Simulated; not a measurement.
**F2: interaction energy of a dimer with the counterpoise correction in Python**

How strongly do two molecules of F2 bind, and how much of that is basis error? The task is the interaction energy of a dimer with the counterpoise correction, for F2.

All numbers are computed with the Python package of the program. Level of theory: B3LYP/def2-SVPD.

**1. The system**

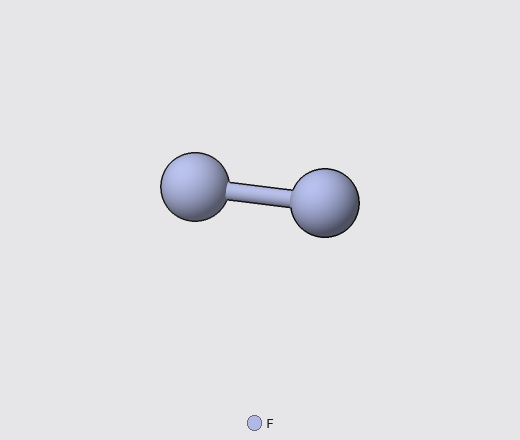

The starting structure, viewed from a chosen angle; fluorine light blue.

The script holds or builds the structure itself.

**2. The script**

The input, run_dimer.py:

```python
# -*- coding: utf-8 -*-
import dft as az

FIRST = [
    ('F', (-0.596, 0.2168, -0.3011)),
    ('F', (0.596, -0.2168, 0.3011)),
]
SECOND = [
    ('F', (2.4857, 1.2919, -2.0087)),
    ('F', (1.0823, 1.3096, -2.0536)),
]

def energy(atoms, ghosts=()):
    molecule = az.Crystal.molecule()
    for symbol, xyz in atoms:
        molecule = molecule.atom(symbol, xyz)
    calc = (
        molecule.calculation()
        .basis(gaussian='def2-SVPD')
        .functional('b3lyp')
    )
    deck = calc.input()
    if ghosts:
        deck = deck.set(az.key.basis.gaussian.ghost_atoms, [{'symbol': s, 'position_ang': list(xyz)} for s, xyz in ghosts])
    return az.Session.from_dict(deck).plan().execute().report['free_energy_ev']

both = energy(FIRST + SECOND)
alone = energy(FIRST) + energy(SECOND)
ghosted = energy(FIRST, SECOND) + energy(SECOND, FIRST)
print(f'dimer {both:.6f} eV')
print(f'interaction, uncorrected   {(both - alone):8.3f} eV')
print(f'interaction, counterpoise  {(both - ghosted):8.3f} eV')
print(f'basis-set superposition    {(alone - ghosted):8.3f} eV')
```

**3. The calls as engine input**

The package turns the script's settings into the engine's input (first run):

```yaml
crystal:
  periodic: [false, false, false]
  atoms:
    - { symbol: F, position_ang: [-0.596, 0.2168, -0.3011] }
    - { symbol: F, position_ang: [0.596, -0.2168, 0.3011] }
    - { symbol: F, position_ang: [2.4857, 1.2919, -2.0087] }
    - { symbol: F, position_ang: [1.0823, 1.3096, -2.0536] }
basis:
  gaussian:
    orbitals: def2-SVPD
hamiltonian:
  xc: b3lyp
```

**4. Launch**

Command:

```bash
$ python run_dimer.py
```

Standard output:

```text
dimer -10849.793779 eV
interaction, uncorrected      0.015 eV
interaction, counterpoise     0.035 eV
basis-set superposition       0.020 eV
```

Run time: 2.6 s. Hardware: 1 thread of Intel Xeon 6975P-C (Granite Rapids), shared host; peak memory 0.2 GiB.

**5. Inputs of later runs**

The engine's inputs for some of the other runs:

Run 3, against run 1:

```diff
@@ -4,2 +3,0 @@
-    - { symbol: F, position_ang: [-0.596, 0.2168, -0.3011] }
-    - { symbol: F, position_ang: [0.596, -0.2168, 0.3011] }
```

Run 4, against run 1:

```diff
@@ -6,2 +5,0 @@
-    - { symbol: F, position_ang: [2.4857, 1.2919, -2.0087] }
-    - { symbol: F, position_ang: [1.0823, 1.3096, -2.0536] }
@@ -10,0 +9,3 @@
+    ghost_atoms:
+      - { symbol: F, position_ang: [2.4857, 1.2919, -2.0087] }
+      - { symbol: F, position_ang: [1.0823, 1.3096, -2.0536] }
```

Run 5, against run 1:

```diff
@@ -4,2 +3,0 @@
-    - { symbol: F, position_ang: [-0.596, 0.2168, -0.3011] }
-    - { symbol: F, position_ang: [0.596, -0.2168, 0.3011] }
@@ -10,0 +9,3 @@
+    ghost_atoms:
+      - { symbol: F, position_ang: [-0.596, 0.2168, -0.3011] }
+      - { symbol: F, position_ang: [0.596, -0.2168, 0.3011] }
```

**6. The runs side by side**

One row for each of the 5 runs:

| run | system | ghost atoms | energy (eV) | SCF cycles | CPU time (s) |
| --- | --- | --- | --- | --- | --- |
| 1 | F4 | not set | -10849.7938 | 12 | 0.68 |
| 2 | F2 | not set | -5424.9043 | 12 | 0.16 |
| 3 | F2 | not set | -5424.9043 | 12 | 0.17 |
| 4 | F2 | a list of 2 | -5424.9144 | 11 | 0.59 |
| 5 | F2 | a list of 2 | -5424.9140 | 12 | 0.57 |

Totals carry meaning only in balanced differences at one level of theory.

**7. What came out**

| quantity | value |
| --- | --- |
| interaction energy, uncorrected | 0.015 eV |
| interaction energy, counterpoise | 0.035 eV |
| runs compared | 5 |

In words: The pair is unbound at this geometry and level. Uncorrected it is 0.015 eV, with the counterpoise correction 0.035 eV; the difference, 0.02 eV, is the superposition error. The pose is repulsive. What to keep in mind:
- Total energies depend on the basis set; only differences at equal settings carry meaning.
- The dimer is a generated trial pose of unrelaxed monomers, not a minimum, so the figure is no binding energy, and the basis set is small.
- b3lyp holds the VWN-RPA fit, as in Gaussian; the form of ORCA and Turbomole is b3lyp5.
- This level lacks dispersion, so the attraction at long range is missing and the sign there can be wrong.
